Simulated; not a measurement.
# Glassy 67SiO2-33BaO (mol %) (131 atoms): where an added charge goes, part 2 of 4

Aim: add and remove one electron in glassy 67SiO2-33BaO (mol %) (131 atoms), with atoms held and relaxed, and read trapping energy and localisation.

Kohn-Sham DFT, RPBE, PAW (set soft_2), plane waves.

The cell: 33 Si, 16 Ba and 82 O. The quench rate of 50 K/ps is orders of magnitude faster than experiment. The network of bonds at the start is that of the classical potential that made the cell. The Brillouin zone is sampled at Γ only, in a cell whose shortest periodic width is 13 Å. The levels lack spin–orbit coupling.

So far. Step 2 (Single point at the start): The r.m.s. force at the start is 1.0 eV/Å. Step 3 (Relaxation): The relaxation converged after 13 steps, 8.83 eV below its start, with a largest force component of 0.033 eV/Å.

### 4. Single point at the relaxed geometry

The electronic structure is read at the final geometry, in a run of its own.

input.yaml reads:

```yaml
crystal:
  lattice:
    - [12.71338, 0.0, 0.0]
    - [0.0, 12.71338, 0.0]
    - [0.0, 0.0, 12.71338]
  atoms:
    - { symbol: Si, position: [0.66533, 0.30105, 0.71963] }
    - { symbol: Si, position: [0.17867, 0.08098, 0.99021] }
    - { symbol: Si, position: [0.47494, 0.21908, 0.57149] }
    - { symbol: Si, position: [0.84587, 0.83554, 0.34456] }
    - { symbol: Si, position: [0.47361, 0.11519, 0.97207] }
    - { symbol: Si, position: [0.80663, 0.44511, 0.47033] }
    [... 119 atom lines left out ...]
    - { symbol: O, position: [0.33103, 0.88285, 0.43273] }
    - { symbol: O, position: [0.68336, 0.45233, 0.49564] }
    - { symbol: O, position: [0.98025, 0.22605, 0.1055] }
    - { symbol: O, position: [0.41178, 0.96329, 0.78115] }
    - { symbol: O, position: [0.11591, 0.15926, 0.91023] }
    - { symbol: O, position: [0.64416, 0.21475, 0.81407] }
kpoints:
  mp_grid: { grid: [1, 1, 1] }
hamiltonian:
  xc: rpbe
scf:
  occupations: { method: fermi_dirac, width: 0.05 }
output:
  forces: true
  stress: true
  populations: intrinsic
  dos:
    method: { smearing: { sigma: 0.15 } }
    de: 0.1
    projected: { site_lists: { Ba: [Ba], O: [O], Si: [Si] } }
  eigenvalues: true
  write_density: true
  write_potential: true
  volumetric_format: npy
  elf: true
```

On the command line:

```bash
dft run input.yaml --threads 4 --pin off --max-ram 15872MiB --backend cpu --events-out ev --progress --plain --runs-dir out
```

Numbers of over 12 decimals in the logs are rounded to 6 here.

The log of the run:

```text
[...]
Crystal: 131 atoms, lattice volume = 2054.864 Å³
Basis set: ecut = 420 eV, 40243 PW (Γ), exchange–correlation on 180×180×180 points (8 copies of the dense FFT grid, shifted against one another)
Bands: 523, of which v1, the nominal top of the filled ones, is band 392 counted from 1 (391 counted from 0)
Symmetry: 1 space group operations
[...]
k-points: 1
[...]
SCF iter   1: F=—  HF=-163269.800846 eV  |F-HF|=—  |Δ(HF+E_count)|=         —  Δρ=3.82e-3  dr2=3.30e-1  ethr=1.77e-3  ⟨swp⟩=6.0  Hψ=2465  notcnv=0  defer=104
[...]
SCF iter  10: F=-163269.778976 eV  HF=-163269.778976 eV  |F-HF|=1.34e-8  |Δ(HF+E_count)|=   8.93e-9  Δρ=8.14e-7  dr2=1.40e-8  ethr=1.28e-11  ⟨swp⟩=8.0  Hψ=3082  notcnv=0
SCF 1 converged in 10 iterations: F = -163269.778976 eV  dr2 = 1.40e-8
[...]
SCF converged after 10 iterations
Free energy (F): -163269.778976 eV
[...]
Internal energy: -163269.778976 eV  (E = F + TS)
E sigma→0 (E₀):  -163269.778976 eV
Fermi energy:    7.022207 eV
[...]
--- Forces (eV/Å), atoms counted from 1 ---
  atom   1  Si     0.00282664    -0.03375258     0.01404057
  atom   2  Si    -0.01103552    -0.00722670     0.00387907
  atom   3  Si     0.00681909     0.00035898     0.00246050
  atom   4  Si     0.00395279     0.01931257    -0.01660788
  atom   5  Si    -0.00964220    -0.01663782    -0.00800477
  atom   6  Si    -0.00370968    -0.00629409    -0.01137940
  atom   7  Si     0.00262752     0.02145695    -0.01149508
  atom   8  Si     0.01822883     0.00837007    -0.00727113
  atom   9  Si     0.00427269    -0.00522150     0.00463028
  atom  10  Si     0.00723730    -0.01250422     0.00161429
  atom  11  Si    -0.00337235     0.00092956    -0.00138829
  atom  12  Si     0.00604116    -0.02574931     0.02425108
  atom  13  Si     0.01611558    -0.00644239     0.00909946
  atom  14  Si     0.01353914     0.00831628     0.00270857
[...]
atom 130  O     -0.00657822    -0.00649305    -0.00316734
  atom 131  O      0.00497357     0.02579517    -0.02015599
  max |Σ_I F_I| component: 3.51e-5 eV/Å
--- Stress (GPa, compression-positive) ---
        4.358542      -0.561774       0.098752
       -0.561774       0.658423      -0.095860
        0.098751      -0.095859       2.332705
  P = ⅓ Tr σ = 2.4499 GPa (24.499 kbar)
--- Band table (eV) ---
[...]
--- intrinsic populations: 131 sites ---
  site symbol       q [e]
     0     Si      2.2711
     1     Si      2.3834
     2     Si      2.3608
[...]
130      O      6.9116
  spilling = -0.000000 (of n_electrons = 784.000000)
```

Wall time 51 s (4 threads of Arm Neoverse V2, shared host); peak memory 3 GiB; 3.3 min of CPU time.

The run gave:

```yaml
free_energy: -163269.7790 eV
free_energy_per_atom: -1246.3342 eV/atom
scf_cycles: 10
pressure: 2.45 GPa
r_m_s_force_component: 0.00997 eV/Å
longest_force: 0.04281 eV/Å
fermi_energy: 7.022 eV
spacing_of_highest_filled_and_lowest_empty_level: 3.871 eV
```

Intrinsic-atomic-orbital charges by element and coordination:

```tsv
element	coordination	atoms	mean charge (e)	spread	least	most
Ba	all	16	1.84	0.017	1.81	1.87
Ba	6	1	1.81	0	1.81	1.81
Ba	7	6	1.83	0.0119	1.82	1.85
Ba	8	6	1.84	0.0152	1.82	1.87
Ba	9	1	1.86	0	1.86	1.86
Ba	10	1	1.86	0	1.86	1.86
Ba	12	1	1.86	0	1.86	1.86
O	all	82	-1.02	0.130	-1.26	-0.880
O	2	15	-0.927	0.0777	-1.15	-0.880
O	3	41	-1.01	0.121	-1.22	-0.893
O	4	24	-1.10	0.124	-1.26	-0.917
O	5	2	-1.07	0.144	-1.22	-0.927
Si	all	33	1.65	0.0654	1.51	1.77
```

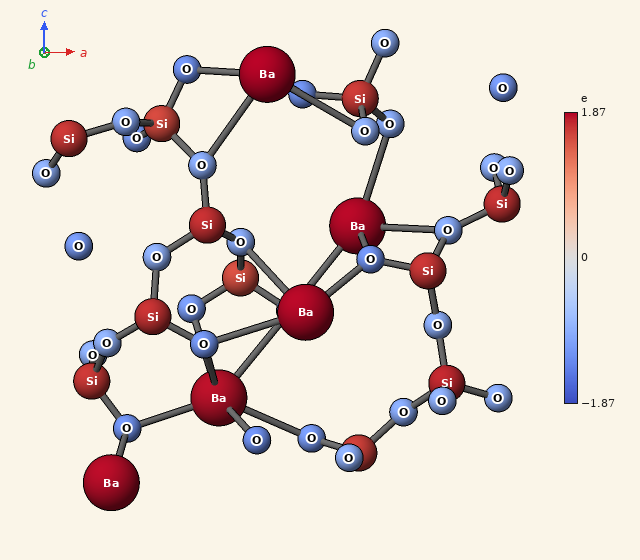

Atoms coloured by intrinsic-atomic-orbital charge. Drawn is a slice 4 Å thick, seen along the normal of the ac plane. Bonds to atoms that aren't drawn are left out.

States in the cell by windows of 1 eV, zero at the Fermi level; the larger projections on atomic orbitals stand beside the total:

```tsv
from (eV)	to (eV)	total	O p	Si p	Ba p
-14	-13	31.5	1.3	0.2	29.6
-13	-12	66.3	4.5	0.5	59.5
-12	-11	13.4	8.2	0.7	1.0
-11	-10	18.2	12.2	1.6	0.3
-10	-9	23.3	16.7	3.1	0.2
-9	-8	35.0	26.7	6.5	0.2
-8	-7	14.1	10.9	2.2	0.1
-7	-6	64.6	51.7	6.3	0.5
-6	-5	87.0	75.8	4.8	0.7
-5	-4	93.7	86.3	2.3	0.7
-4	-3	93.7	86.9	2.0	1.1
-3	-2	45.5	42.8	0.8	0.5
-2	-1	1.7	1.6	0.0	0.0
-1	1	0.0	0.0	0.0	0.0
1	2	1.7	0.0	0.0	0.0
2	3	8.6	0.4	0.5	0.0
3	4	45.5	2.4	5.1	0.1
4	5	69.5	3.8	10.7	0.1
```

Between -26 and -14 eV lie 164 more states.

The stored curve holds about 752 of the 784 electrons; the rest, give or take the few that broadening carries across the Fermi level, lie in deeper levels below its range.

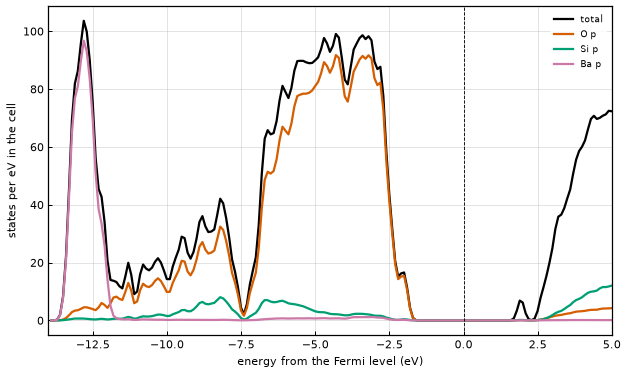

Total and projected density of states, with the broadening of the input.

The levels nearest the highest filled one (over half full), pooled over k-points and spins:

```tsv
level less the highest filled one (eV)	occupation
-0.546	2
-0.446	2
-0.388	2
-0.203	2
-0.0927	2
0	2
3.87	0
4.58	0
4.76	0
4.84	0
4.96	0
5.02	0
```

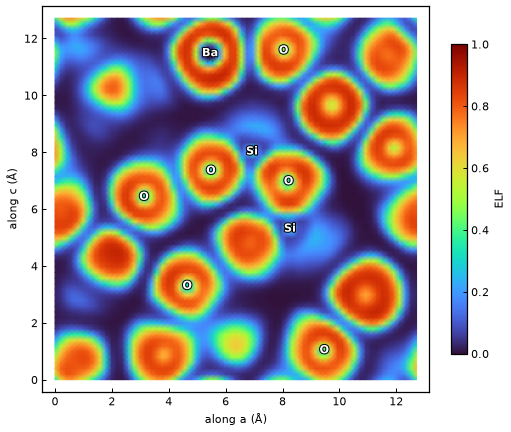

ELF in the ac plane at fractional y = 0.144, with atoms of Si and Ba and O within 0.2 Å of it. It is the smooth field of the valence electrons, not physical close to the nuclei. The map starts off the cell's origin, so that atoms lie inside it.

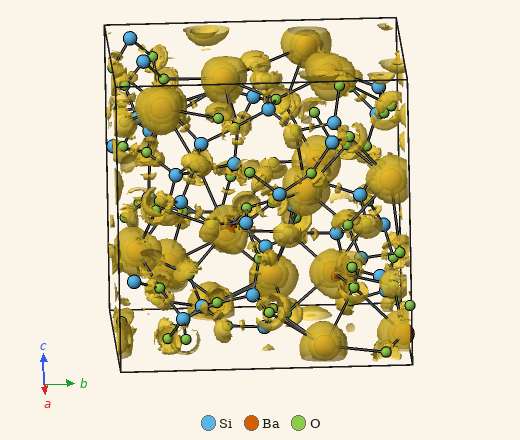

Surface of ELF = 0.83. Bonds to atoms that aren't drawn are left out.

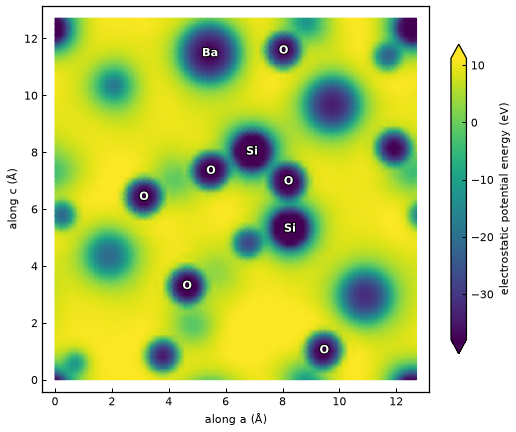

Electrostatic potential energy in the ac plane at fractional y = 0.144, with atoms of Si and Ba and O within 0.2 Å of it. With pseudopotentials it is smooth inside the atoms' cores, unlike the true potential. The map starts off the cell's origin, so that atoms lie inside it.

Between filled and empty levels lie 3.87 eV (at Γ alone); a semilocal functional tends to put such gaps too low. In a disordered cell it changes from sample to sample, and tail or defect levels can set it. Mean intrinsic-atomic-orbital charges: Ba +1.84, O -1.02, Si +1.65 e.

### 5. An extra electron, atoms held

The electron count changes by one with the atoms held: a vertical process, on a uniform background, with spin and a narrow Fermi–Dirac smearing. Its energy against the neutral cell hangs on the program's zero of potential.

input.yaml reads:

```yaml
crystal:
  lattice:
    - [12.71338, 0.0, 0.0]
    - [0.0, 12.71338, 0.0]
    - [0.0, 0.0, 12.71338]
  atoms:
    [... the 131 atom lines of step 4 ...]
total_charge: -1
kpoints:
  mp_grid: { grid: [1, 1, 1] }
hamiltonian:
  xc: rpbe
scf:
  occupations: { method: fermi_dirac, width: 0.01 }
  lower_state_search: "off"
output:
  forces: true
  stress: true
  populations: true
  dos:
    method: { smearing: { sigma: 0.08 } }
    de: 0.1
    projected: { site_lists: { Ba: [Ba], O: [O], Si: [Si] } }
  eigenvalues: true
  write_density: true
  write_potential: true
  volumetric_format: npy
magnetization:
  spin_polarized: true
  initial_magnetization: 1
```

The log of the run:

```text
[...]
Crystal: 131 atoms, lattice volume = 2054.864 Å³
Basis set: ecut = 420 eV, 40243 PW (Γ), exchange–correlation on 180×180×180 points (8 copies of the dense FFT grid, shifted against one another)
Bands: 524, of which v1, the nominal top of the filled ones, is band 393 counted from 1 (392 counted from 0)
Symmetry: 1 space group operations
[...]
k-points: 1
[...]
Starting moments: Σ|m| = 1 μB on 131 of 131 sites
[...]
SCF iter   1: F=—  HF=-163325.348104 eV  |F-HF|=—  |Δ(HF+E_count)|=         —  Δρ=3.69e-2 (↑3.66e-2 ↓3.69e-2)  dr2=2.04e2  dr2_m=2.75e-2  M=1.000 μB ∫|m|=1.038 μB  β_m=1.00  ethr=3.10e-3  ⟨swp⟩=7.0  Hψ=5358  notcnv=0  defer=232
[...]
spin=Collinear: Resta preconditioning applied to the charge; magnetization (m = ρ↑ − ρ↓) channel mixes plain (no charge-response kernel on spin).
SCF iter   2: F=—  HF=-163289.755874 eV  |F-HF|=—  |Δ(HF+E_count)|=         —  Δρ=2.26e-2 (↑2.26e-2 ↓2.26e-2)  dr2=9.62e1  dr2_m=1.09e-2  M=1.000 μB ∫|m|=1.083 μB  β_m=0.30  ethr=3.10e-3  ⟨swp⟩=3.0  Hψ=1950  notcnv=0  defer=252
[...]
SCF iter   7: F=—  HF=-163260.806225 eV  |F-HF|=—  |Δ(HF+E_count)|=   1.53e-1  Δρ=6.78e-4 (↑6.78e-4 ↓6.36e-4)  dr2=3.51e-2  dr2_m=1.08e-3  M=0.992 μB ∫|m|=1.048 μB  β_m=0.30  ethr=4.53e-5  ⟨swp⟩=12.0  Hψ=1650  notcnv=0  defer=252
[...]
spin-set hold released at iteration 7 (site moments contracting): the magnetisation degrees of freedom join the quasi-Newton model from the next iteration; the mixer history was flushed
SCF iter   8: F=—  HF=-163260.821502 eV  |F-HF|=—  |Δ(HF+E_count)|=   1.53e-2  Δρ=5.08e-4 (↑5.08e-4 ↓4.73e-4)  dr2=2.01e-2  dr2_m=6.64e-4  M=0.990 μB ∫|m|=1.048 μB  β_m=0.65  ethr=4.47e-6  ⟨swp⟩=7.0  Hψ=1243  notcnv=0  defer=252
SCF iter   9: F=—  HF=-163260.853638 eV  |F-HF|=—  |Δ(HF+E_count)|=   3.21e-2  Δρ=1.85e-4 (↑1.85e-4 ↓1.43e-4)  dr2=4.54e-3  dr2_m=4.82e-5  M=0.979 μB ∫|m|=1.043 μB  β_m=0.74  ethr=2.56e-6  ⟨swp⟩=7.5  Hψ=1637  notcnv=0  defer=251
[...]
SCF iter  17: F=—  HF=-163260.857875 eV  |F-HF|=—  |Δ(HF+E_count)|=   1.38e-7  Δρ=1.70e-6 (↑1.70e-6 ↓1.67e-6)  dr2=1.92e-7  dr2_m=3.40e-10  M=0.960 μB ∫|m|=1.023 μB  β_m=0.78  ethr=1.27e-11  ⟨swp⟩=32.5  Hψ=11651  notcnv=0
SCF iter  18: F=-163260.857875 eV  HF=-163260.857875 eV  |F-HF|=1.32e-8  |Δ(HF+E_count)|=   1.59e-8  Δρ=3.65e-7 (↑3.65e-7 ↓3.06e-7)  dr2=1.48e-8  dr2_m=2.86e-10  M=0.960 μB ∫|m|=1.023 μB  ethr=1.27e-11  ⟨swp⟩=6.5  Hψ=5794  notcnv=0
SCF 1 converged in 18 iterations: F = -163260.857875 eV  dr2 = 1.48e-8
[...]
SCF converged after 18 iterations
Magnetization: 0.9595 μB (392.9798 up, 392.0202 down)
Absolute magnetization: 1.0262 μB (∫|ρ↑−ρ↓|, with the PAW one-centre terms)
[...]
Per-site moments (μB) at R_I (Å): [(0.00124802, 0.669936), (0.000359975, 0.665117), (0.00103146, 0.654721), (0.000589365, 0.666942), (0.00104617, 0.663493), [...]
Free energy (F): -163260.857875 eV
[...]
Internal energy: -163260.855897 eV  (E = F + TS)
E sigma→0 (E₀):  -163260.856886 eV
Entropy (-TS):   -0.001978 eV (-0.015 meV/atom)
Fermi energy:    8.917991 eV
[...]
Σ components = -163260.857875   (vs F -163260.857875, Δ=0.00e0)
--- Forces (eV/Å), atoms counted from 1 ---
  atom   1  Si    -0.10139593     0.01899252     0.02075041
  atom   2  Si     0.04162131     0.00507904     0.01009891
  atom   3  Si     0.00249385     0.04708353    -0.00459692
  atom   4  Si    -0.00974509    -0.01973018    -0.05520033
[...]
atom 131  O      0.03819874    -0.00379684     0.01009350
  max |Σ_I F_I| component: 3.89e-5 eV/Å
--- Stress (GPa, compression-positive) ---
        4.430277      -0.511728       0.112894
       -0.511727       0.807663      -0.077935
        0.112893      -0.077934       2.415745
  P = ⅓ Tr σ = 2.5512 GPa (25.512 kbar)
--- Band table (eV) ---
[...]
--- Löwdin populations: 131 sites ---
  site symbol       q [e]    m [muB]
     0     Si      2.2595     0.0068
     1     Si      2.3643     0.0015
     2     Si      2.3474     0.0069
[...]
130      O      6.8122     0.0019
  spilling = 0.014374 (of n_electrons = 785.000000)
```

It took 2.3 min on 4 threads; peak memory 5.2 GiB; 8.9 min of CPU time.

An extra electron, atoms held: the energy stands 8.92 eV above that of the reference, with a moment of 0.96 μB.

The levels nearest the highest filled one (over half full), pooled over k-points and spins:

```tsv
level less the highest filled one (eV)	occupation
-3.97	1
-3.87	1
-3.87	1
0	0.98
0.0776	0.02
0.626	0
0.884	0
0.907	0
```

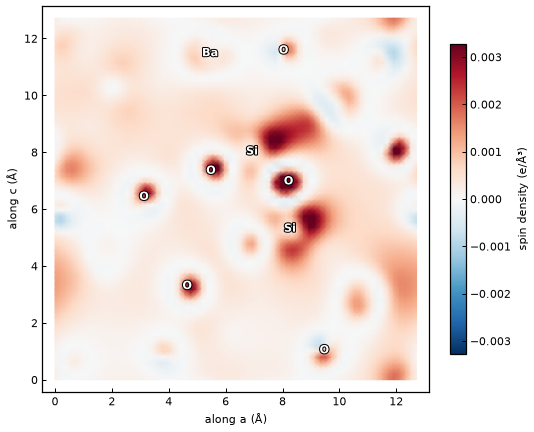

Spin density in the ac plane at fractional y = 0.144, with atoms of Si and Ba and O within 0.2 Å of it. The map starts off the cell's origin, so that atoms lie inside it.

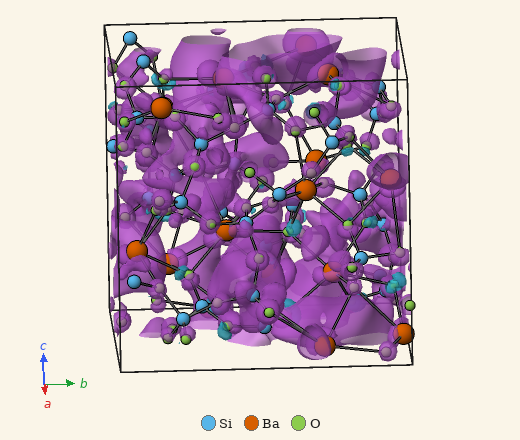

Surfaces of spin density = ±8.6e-4 e/Å³, which hold about 50 % of the integral of its size. The two colours are the two signs. Bonds to atoms that aren't drawn are left out.

### 6. An extra electron, atoms relaxed

The atoms now respond to the charge; the energy gained comes from screening by the atoms, from trapping if the charge localises, and from any strain left in the reference.

input.yaml, the sections that differ from step 5:

```yaml
output:
  forces: true
relax:
  f_tol: 0.05
  max_steps: 90
# crystal, total_charge, kpoints, hamiltonian, scf, magnetization: as in step 5
```

The log of the run:

```text
[...]
Crystal: 131 atoms, lattice volume = 2054.864 Å³
Basis set: ecut = 420 eV, 40243 PW (Γ), exchange–correlation on 180×180×180 points (8 copies of the dense FFT grid, shifted against one another)
Bands: 524, of which v1, the nominal top of the filled ones, is band 393 counted from 1 (392 counted from 0)
Symmetry: 1 space group operations
[...]
k-points: 1
[...]
Starting moments: Σ|m| = 1 μB on 131 of 131 sites
[...]
SCF iter   1: F=—  HF=-163325.348103 eV  |F-HF|=—  |Δ(HF+E_count)|=         —  Δρ=3.69e-2 (↑3.66e-2 ↓3.69e-2)  dr2=2.04e2  dr2_m=2.75e-2  M=1.000 μB ∫|m|=1.038 μB  β_m=1.00  ethr=3.10e-3  ⟨swp⟩=7.0  Hψ=5358  notcnv=0  defer=232
[...]
SCF iter   2: F=—  HF=-163289.755879 eV  |F-HF|=—  |Δ(HF+E_count)|=         —  Δρ=2.26e-2 (↑2.26e-2 ↓2.26e-2)  dr2=9.62e1  dr2_m=1.09e-2  M=1.000 μB ∫|m|=1.083 μB  β_m=0.30  ethr=3.10e-3  ⟨swp⟩=3.0  Hψ=1950  notcnv=0  defer=252
[...]
SCF iter   7: F=—  HF=-163260.806209 eV  |F-HF|=—  |Δ(HF+E_count)|=   1.53e-1  Δρ=6.78e-4 (↑6.78e-4 ↓6.36e-4)  dr2=3.51e-2  dr2_m=1.08e-3  M=0.992 μB ∫|m|=1.048 μB  β_m=0.30  ethr=4.53e-5  ⟨swp⟩=12.0  Hψ=1650  notcnv=0  defer=252
[...]
SCF iter  12: F=-163260.857845 eV  HF=-163260.857844 eV  |F-HF|=1.01e-6  |Δ(HF+E_count)|=   9.45e-5  Δρ=2.02e-5 (↑2.02e-5 ↓1.80e-5)  dr2=4.35e-5  dr2_m=1.63e-7  M=0.964 μB ∫|m|=1.029 μB  ethr=7.96e-9  ⟨swp⟩=2.5  Hψ=3553  notcnv=0
SCF 1 converged in 12 iterations: F = -163260.857845 eV  dr2 = 4.35e-5
[...]
relax step   1: F+E_penalty+E_count = -163260.85784527 eV  Δ(F+E_penalty+E_count) = +0.000e0 eV  max|allowed force component| = 1.829e-1 eV/Å  Δτ_max = 0.0000 Å  (12 SCF iters, dr2 threshold 6.25e-5 eV, accepted)
[... from here on, the SCF cycles and remarks between the steps are left out ...]
relax step   2: F+E_penalty+E_count = -163260.82672872 eV  Δ(F+E_penalty+E_count) = +3.112e-2 eV  max|allowed force component| = 2.900e-1 eV/Å  Δτ_max = 0.1599 Å  (12 SCF iters, rejected (line search))
relax step   3: F+E_penalty+E_count = -163260.90506055 eV  Δ(F+E_penalty+E_count) = -4.722e-2 eV  max|allowed force component| = 1.350e-1 eV/Å  Δτ_max = 0.0780 Å  (10 SCF iters, accepted)
relax step   4: F+E_penalty+E_count = -163260.92986879 eV  Δ(F+E_penalty+E_count) = -2.481e-2 eV  max|allowed force component| = 1.157e-1 eV/Å  Δτ_max = 0.1000 Å  (10 SCF iters, accepted)
relax step   5: F+E_penalty+E_count = -163260.94249498 eV  Δ(F+E_penalty+E_count) = -1.263e-2 eV  max|allowed force component| = 1.008e-1 eV/Å  Δτ_max = 0.0272 Å  (7 SCF iters, dr2 threshold 7.30e-6 eV, accepted)
relax step   6: F+E_penalty+E_count = -163260.87151018 eV  Δ(F+E_penalty+E_count) = +7.098e-2 eV  max|allowed force component| = 2.421e-1 eV/Å  Δτ_max = 0.2000 Å  (8 SCF iters, dr2 threshold 7.45e-6 eV, rejected (line search))
relax step   7: F+E_penalty+E_count = -163260.96098058 eV  Δ(F+E_penalty+E_count) = -1.849e-2 eV  max|allowed force component| = 5.882e-2 eV/Å  Δτ_max = 0.0852 Å  (10 SCF iters, accepted)
relax step   8: F+E_penalty+E_count = -163260.96405504 eV  Δ(F+E_penalty+E_count) = -3.074e-3 eV  max|allowed force component| = 5.195e-2 eV/Å  Δτ_max = 0.0262 Å  (8 SCF iters, accepted)
relax step   9: F+E_penalty+E_count = -163260.96889946 eV  Δ(F+E_penalty+E_count) = -4.844e-3 eV  max|allowed force component| = 4.749e-2 eV/Å  Δτ_max = 0.0275 Å  (9 SCF iters, accepted)
NSCF: frozen V_eff on 1 k-points
the band table was solved once a step of the walk had ended and its energy, with any forces and stress, was formed, with the checks that follow a solve (4860 applications of the Hamiltonian). They found nothing against the state; the energy, forces and stress were not computed again (output.eigenvalues in the input reference)
SCF converged after 9 iterations
Magnetization: 1.0000 μB (393.0000 up, 392.0000 down)
Absolute magnetization: 1.0533 μB (∫|ρ↑−ρ↓|, with the PAW one-centre terms)
[...]
Per-site moments (μB) at R_I (Å): [(0.000374991, 0.671802), (9.387608353651717e-5, 0.664714), (0.00027233, 0.654576), (0.000150898, 0.666682), (0.000467244, 0.663286), [...]
Free energy (F): -163260.968899 eV
[...]
Internal energy: -163260.968899 eV  (E = F + TS)
E sigma→0 (E₀):  -163260.968899 eV
Fermi energy:    8.788049 eV
[...]
Σ components = -163260.968899   (vs F -163260.968899, Δ=0.00e0)
--- Forces (eV/Å), atoms counted from 1 ---
  atom   1  Si    -0.00396345     0.01737621    -0.00331632
  atom   2  Si    -0.01505912     0.01193218    -0.01947005
  atom   3  Si    -0.00484095    -0.00164420     0.00231304
  atom   4  Si    -0.01144997     0.00160057    -0.00786216
[...]
atom 131  O     -0.00099804     0.00298443     0.01254550
  max |Σ_I F_I| component: 7.04e-5 eV/Å
--- Band table (eV) ---
[...]
--- Relaxed structure (9 steps of the walk, 7 accepted, 0 SCFs on fresh bases) ---
  F+E_penalty+E_count = -163260.96889946 eV   max|allowed force component| = 4.749e-2 eV/Å
  atoms:
    - { symbol: Si, position: [0.666675, 0.301432, 0.720225] }
    - { symbol: Si, position: [0.179486, 0.082612, 0.990335] }
    - { symbol: Si, position: [0.477572, 0.221000, 0.569910] }
    - { symbol: Si, position: [0.847886, 0.835378, 0.343104] }
[...]
- { symbol: O, position: [0.645762, 0.215112, 0.814306] }
```

The job ended after 8.2 min (4 threads; peak memory 5.5 GiB; 33 min of CPU time).

The relaxation converged after 9 steps, 0.111 eV below its start, with a largest force component of 0.047 eV/Å.

An extra electron, atoms relaxed: the energy stands 8.81 eV above that of the reference, with a moment of 1.00 μB.

[end of part 2 of 4]

[Logs are printed without paths, hosts, clocks, repeated set-up lines and the standing remarks that a program may print on its own settings, such as how far it seeks lower states.]

[Hosts, paths, dates, database ids (printed as entryN), source tags and the programs' standing remarks are cut or masked in the printed files.]
